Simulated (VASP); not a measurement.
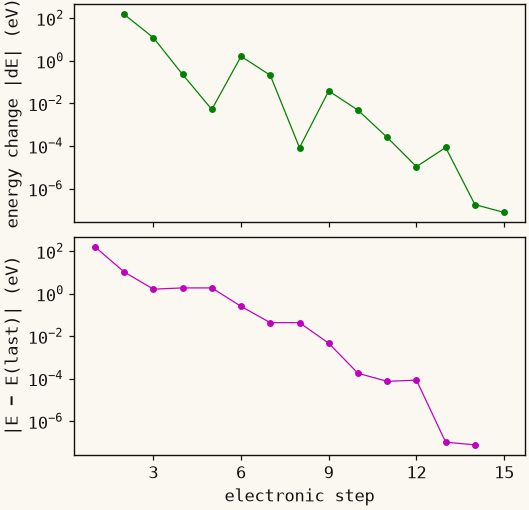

The plot shows the electronic steps of a calculation: energy change |dE|, distance of the free energy from its last value.

SnO (2 atoms in the cell), run with VASP.

INCAR
```
ENCUT = 520.000000
SIGMA = 0.020000
EDIFF = 1.00e-07
GGA = PE
PREC = Accurate
IBRION = -1
ISIF = 2
ISMEAR = -1
NBANDS = 17
NELM = 120
NSW = 0
LASPH = .TRUE.
LCHARG = .FALSE.
LWAVE = .FALSE.
LREAL = .FALSE.
AMIX = 0.2
```

KPOINTS
```
KPOINTS created by Atomic Simulation Environment
0
Gamma
12 12 12
0 0 0
```

POSCAR
```
Sn O
 1.0000000000000000
     3.0515798887000001    0.0000000000000000    0.0000000000000000
     0.0000000000000000    3.0515798887000001    0.0000000000000000
     0.0000000000000000    0.0000000000000000    3.0515798887000001
 Sn  O
   1   1
Cartesian
  0.0000000000000000  0.0000000000000000  0.0000000000000000
  1.5257899443500000  1.5257899443500000  1.5257899443500000
```

Was self-consistency reached?

It converged, after 15 steps. The energy change falls unevenly and jumps up by a factor of two or more 3 times on the way down, most sharply at step 9 (by a factor of about 500). The jump at step 6 comes where the charge density, held fixed for the first 5 steps, starts to be updated.

What is the energy change at the start and at the end?

It starts near 100 and ends near 8 × 10⁻⁸ eV.

The VASP run behind this (2 atoms in its input) needed 11 s (wall time) on one MPI rank of Intel Xeon 6975P-C. Command: `mpirun -np 1 vasp_std`. The host was shared with other jobs.
